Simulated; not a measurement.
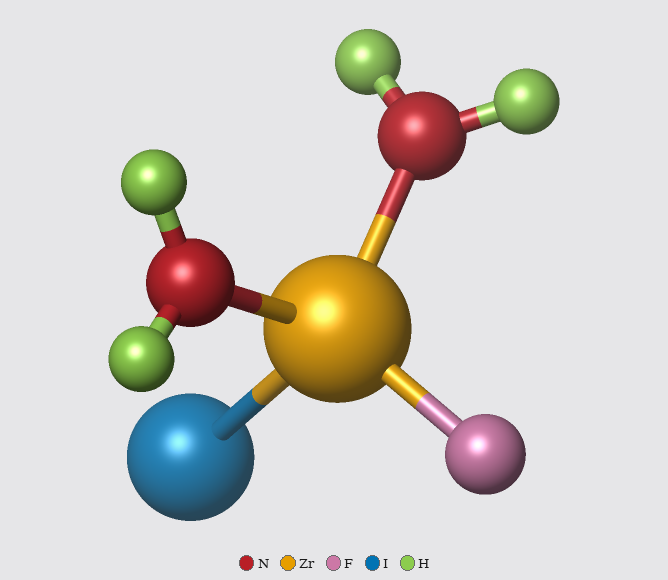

Starting geometry of the run.

Input:

```yaml
crystal:
  periodic: [false, false, false]
  atoms:
    - {symbol: N, position_ang: [0.857896, 1.462047, -0.194860]}
    - {symbol: Zr, position_ang: [-0.197809, -0.197801, -0.604370]}
    - {symbol: N, position_ang: [-0.246847, -1.277990, 1.094509]}
    - {symbol: F, position_ang: [0.627238, -1.218314, -1.983621]}
    - {symbol: I, position_ang: [-2.784264, 0.496189, -1.258789]}
    - {symbol: H, position_ang: [1.760597, 1.712901, -0.576340]}
    - {symbol: H, position_ang: [0.511197, 2.235289, 0.359084]}
    - {symbol: H, position_ang: [0.062883, -0.984284, 2.010179]}
    - {symbol: H, position_ang: [-0.590882, -2.228038, 1.154218]}
basis:
  gaussian: {orbitals: def2-SVP}
magnetization: {spin_polarized: true, initial_magnetization: 0}
hamiltonian: {xc: {name: revPBE}}
md: {timestep: 1 fs, n_steps: 30, ensemble: nvt_nose_hoover, temperature: 500, initial_velocities: maxwell_boltzmann, seed: 951}
```

It was started with:

```sh
dft run in.yaml --threads 2 --pin off --events-out ev --progress --plain --max-ram 32768MiB --backend cpu
```

What the program printed (its end):

```
mean field -15145.55921645 eV, -556.5890351757 hartree, gradient 1.9e-5 eV, S^2 0.000000; 1 other end points of the search recorded, 0 dependent functions left out
the calculation of the forces begins
reference -15145.55931624 eV, -556.5890388431 hartree; 32, 32 occupied and 87, 87 virtual orbitals, 1318 factors
md step    30: t =    30.00 fs  T =   355.1 K  F+E_penalty+E_count = -15145.55921645 eV  E_kin = 0.321279 eV  conserved = -15145.24443568 eV  (34 SCF iters)
Total energy: -15145.55931624 eV, -556.5890388431 hartree
Atom 0 at     1.078039     1.458141    -0.227118 Å, force     0.254063    -0.806328    -1.377662 eV/Å
Atom 1 at    -0.201735    -0.125232    -0.590469 Å, force     0.794743    -0.929336     0.449902 eV/Å
Atom 2 at    -0.473486    -1.355667     1.058749 Å, force     0.419840     0.699751    -0.187381 eV/Å
Atom 3 at     0.546136    -1.198018    -2.026368 Å, force    -0.182877     0.341454     0.243915 eV/Å
Atom 4 at    -2.769020     0.452289    -1.253203 Å, force    -0.559573     0.304637    -0.221740 eV/Å
Atom 5 at     1.818665     1.697560    -0.950709 Å, force    -0.809697    -0.085141     1.082213 eV/Å
Atom 6 at     1.071360     2.117731     0.542843 Å, force     0.162174     0.509279     0.279394 eV/Å
Atom 7 at    -0.027569    -1.181151     1.973060 Å, force    -0.051177     0.000172    -0.095817 eV/Å
Atom 8 at    -1.063743    -2.187535     1.171601 Å, force    -0.027496    -0.034488    -0.172825 eV/Å
Dipole moment:     0.456115     0.201630     0.588093 e Å
```

The run converged.

The run behind this (9 atoms in its input) needed 4.9 min of wall time on 2 threads (processor not recorded). The program was a development build.
